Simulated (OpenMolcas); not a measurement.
# SnH2ClO (SMILES [OH][SnH][Cl]): levels of theory compared

We compute a comparison of 6 runs (UHF/STO-3G, UBP86/3-21G, UB3LYP/def2-SVPD, ROMP2/def2-SV(P), ROMP2/def2-SVPD) of SnH2ClO. 

The results are computed with OpenMolcas 26.06.

7 further runs of the same task are left out: 1 that didn't finish, 6 set aside as unsound or not needed.

**1. Starting point**

The species is SnH2ClO (5 atoms), meant as a doublet with charge 0. SMILES: `[OH][SnH][Cl]`. The coordinates come from a PBE0-D4/def2-TZVP relaxation. This is one conformer, not always the lowest.

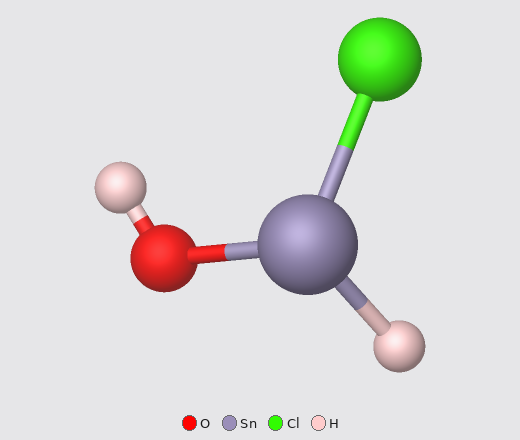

The structure, seen from a chosen angle (oxygen red, tin purple, chlorine green, hydrogen pink).

**2. Energy and gradient at UHF/STO-3G (run 1)**

job.input

```
&GATEWAY
  BasLib=$CurrDir
  Coord
  5
  angstrom
  O       -1.283600       0.069700      -0.537300
  Sn       0.678700       0.118800      -0.475700
  Cl       1.263300      -1.237700       1.355600
  H       -1.653300      -0.790500      -0.318200
  H        1.044700       1.766200      -0.065800
  Basis=STO-3G
  Group=NoSym

&SEWARD

&SCF
  UHF
  Spin=2
  Thresholds=1e-10 1e-07 1e-07 1e-05
  PrOrbitals=1

&ALASKA
```

The basis set STO-3G is read from a file made from the Basis Set Exchange's data (not shown).

The run is started by

```sh
$ export MOLCAS_MEM=1860
$ pymolcas job.input > job.log
```

Standard output:

```text
--- Start Module: gateway ---
[...]
--- Stop Module: gateway /rc=_RC_ALL_IS_WELL_ ---
[...]
      Basis functions           43
[...]
--- Start Module: scf ---
[...]
       Convergence after  17 Iterations
[...]
::    Total SCF energy                              -6492.9279960903
[...]
      Total spin, S                                     0.5022952956
[...]
      Total electronic charge=   77.000000
      Total            charge=   -0.000000
[...]
      Dipole Moment (debye):
      Origin of the operator (angstrom)=    0.6039   -0.1558   -0.1077
                   X=  3.2639E-01               Y=  6.5627E-01               Z= -3.2707E+00           Total=  3.3518E+00
      Quadrupole Moment (debye*angstrom):
[...]
--- Stop Module: scf /rc=_RC_ALL_IS_WELL_ ---
[...]
--- Start Module: alaska ---
[...]
 *              Molecular gradients               *
 **************************************************
  Irreducible representation: a
 ------------------------------------------------------------------------------------------
                              X                       Y                       Z
 ------------------------------------------------------------------------------------------
  O1               -2.76156351084822E-02   -3.46691159216705E-02    5.88898791658110E-03
  SN2               1.41863997378771E-02   -2.29408238015871E-02   -1.03086599823357E-02
  CL3               2.28008192148899E-03   -5.59870998504408E-03    4.72868598848208E-03
  H4                5.50005925737640E-03    3.16250745486499E-02   -6.65796419311837E-03
  H5                5.64909419164250E-03    3.15835751596101E-02    6.34895027039173E-03
 ------------------------------------------------------------------------------------------
--- Stop Module: alaska /rc=_RC_ALL_IS_WELL_ ---
[...]
```

Wall time 3.3 s (1 thread of Arm Neoverse V1, shared host); peak memory 0.38 GiB.

**3. Energy and forces at UBP86/3-21G (run 2)**

calc.input

```
&GATEWAY
BASLIB
$CurrDir
COORD
5
angstrom
O       -1.283600       0.069700      -0.537300
Sn       0.678700       0.118800      -0.475700
Cl       1.263300      -1.237700       1.355600
H       -1.653300      -0.790500      -0.318200
H        1.044700       1.766200      -0.065800
BASIS
3-21G
GROUP
NoSym
&SEWARD
GRIDINPUT
Grid=UltraFine
End of Grid
&SCF
UHF
SPIN
2
KSDFT
2
1.0 GGA_X_B88
1.0 GGA_C_P86
THRESHOLDS
1e-10 1e-07 1e-07 1e-05
PRORBITALS
1 1
&ALASKA
```

The basis set 3-21G is read from a file made from the Basis Set Exchange's data (not shown).

The run is started by

```sh
$ export MOLCAS_MEM=1860
$ pymolcas calc.input > calc.log
```

Standard output:

```text
--- Start Module: gateway ---
[...]
--- Stop Module: gateway /rc=_RC_ALL_IS_WELL_ ---
[...]
      Basis functions           57
[...]
--- Start Module: scf ---
[...]
       Convergence after  16 Iterations
[...]
::    Total KS-DFT energy                           -6533.3844681616
[...]
      Total spin, S                                     0.5006164764
[...]
      Total electronic charge=   77.000000
      Total            charge=   -0.000000
[...]
      Dipole Moment (debye):
      Origin of the operator (angstrom)=    0.6039   -0.1558   -0.1077
                   X= -6.9584E-01               Y=  3.1568E-01               Z= -1.9872E+00           Total=  2.1291E+00
      Quadrupole Moment (debye*angstrom):
[...]
--- Stop Module: scf /rc=_RC_ALL_IS_WELL_ ---
[...]
--- Start Module: alaska ---
[...]
 *              Molecular gradients               *
 **************************************************
  Irreducible representation: a
 ------------------------------------------------------------------------------------------
                              X                       Y                       Z
 ------------------------------------------------------------------------------------------
  O1               -5.14050232641949E-03   -3.41308203168911E-02    6.95455152574009E-03
  SN2              -3.63073245945600E-03   -8.88826315282998E-03    2.95187889044897E-02
  CL3              -9.09703955414365E-03    1.79146131445940E-02   -2.62899320324550E-02
  H4                2.00111272353025E-02    3.54965815300510E-02   -6.92133671556738E-03
  H5               -2.14285289527316E-03   -1.03921112049807E-02   -3.26207168219272E-03
 ------------------------------------------------------------------------------------------
--- Stop Module: alaska /rc=_RC_ALL_IS_WELL_ ---
[...]
```

Wall time 15 s (1 thread of Arm Neoverse V1, shared host); peak memory 0.39 GiB.

Runs 3 to 5 aren't shown in full; the table further down has their settings and results.

**4. A single-point energy at ROMP2/def2-SVPD (RICD fitting, core potential) (run 6)**

run.input

```
* ClH2OSn ROMP2
&GATEWAY
BasLib=$CurrDir
Coord
5
angstrom
O       -1.283600       0.069700      -0.537300
Sn       0.678700       0.118800      -0.475700
Cl       1.263300      -1.237700       1.355600
H       -1.653300      -0.790500      -0.318200
H        1.044700       1.766200      -0.065800
Basis=def2-SVPD
Group=NoSym
RICD
&SEWARD
&SCF
UHF
Spin=2
PrOrbitals=1 1
&RASSCF
FileOrb=$Project.UnaOrb
Spin=2
Nactel=1 0 0
Inactive=24
Ras2=1
OutOrbitals=Canonical
OrbListing=Few
&CASPT2
IPEA=0.0
Frozen=10
```

The basis set def2-SVPD is read from a file made from the Basis Set Exchange's data (not shown).

The run is started by

```sh
$ export MOLCAS_MEM=1860
$ pymolcas run.input > run.log
```

Standard output:

```text
--- Start Module: gateway ---
[...]
--- Stop Module: gateway /rc=_RC_ALL_IS_WELL_ ---
[...]
      Basis functions           98
[...]
       Convergence after  15 Iterations
[...]
::    Total SCF energy                               -748.7158408413
[...]
      Total spin, S                                     0.5061455312
[...]
--- Start Module: rasscf ---
[...]
      Number of active orbitals                  1
[...]
      Spin quantum number                      0.5
[...]
      Active orbitals                            1
[...]
      Number of CSFs                             1
[...]
      Number of root(s) required                 1
[...]
      Convergence after  9 iterations
[...]
      printout of CI-coefficients larger than  0.05 for root  1
      energy=    -748.713300
      conf/sym  1     Coeff  Weight
             1  u   1.00000 1.00000
      Natural orbitals and occupation numbers for root  1
      sym 1:   1.000000
      ************************************************************************************************************************
      *                                                    Final results                                                     *
[...]
::    RASSCF root number  1 Total energy:   -748.71330032
[...]
      Total electronic charge=   49.000000
      Total            charge=   -0.000000
[...]
      Dipole Moment (debye):
      Origin of the operator (angstrom)=    0.6039   -0.1558   -0.1077
                   X=  8.5814E-01               Y=  1.6701E-01               Z= -2.0202E+00           Total=  2.2013E+00
      Quadrupole Moment (debye*angstrom):
[...]
--- Stop Module: rasscf /rc=_RC_ALL_IS_WELL_ ---
[...]
--- Start Module: caspt2 ---
[...]
 ###    WARNING: User changed nr of frozen orbitals.                         ###
 ###############################################################################
[...]
      E2 (Variational):          -0.4558372276
      Total energy:            -749.1691375497
[...]
      Reference weight:           0.85699
[...]
::    CASPT2 Root  1     Total energy:   -749.16913755
[...]
--- Stop Module: caspt2 /rc=_RC_ALL_IS_WELL_ ---
[...]
```

It took 11 s on 1 thread of Arm Neoverse V1, shared host.

**5. Overview of the runs**

| run | level | integration grid | integral approximation | energy (Eh) | wall time |
| --- | --- | --- | --- | --- | --- |
| 1 | UHF/STO-3G | – | none | -6492.927996 | 3.3 s |
| 2 | UBP86/3-21G | UltraFine | none | -6533.384468 | 15 s |
| 3 | UB3LYP/def2-SVPD (core potential) | UltraFine | none | -750.847589 | 50 s |
| 4 | ROMP2/def2-SV(P) (Cholesky decomposition, core potential) | – | CD high | -749.086469 | 8.1 s |
| 5 | ROMP2/def2-SV(P) (core potential) | – | none | -749.086470 | 5.4 s |
| 6 | ROMP2/def2-SVPD (RICD fitting, core potential) | – | RICD | -749.169138 | 11 s |

**6. Outcome**

| quantity | value |
| --- | --- |
| run 6: total energy | -749.16914 Eh |

In words: Over runs 1, 2, 3 the dipole moment (its size) runs from 1.80 D (UB3LYP/def2-SVPD) to 3.35 D (UHF/STO-3G). The two ends differ in method and basis and core potential. Totals of different functionals can't be ranked against each other. Some runs of one species differ in core potentials or relativity; totals across that change don't compare. In run 1 the basis is minimal, so the values are rough. In runs 1, 2 relativity is left out where basis or elements ask for it. All runs together took 93 s, the longest 50 s.
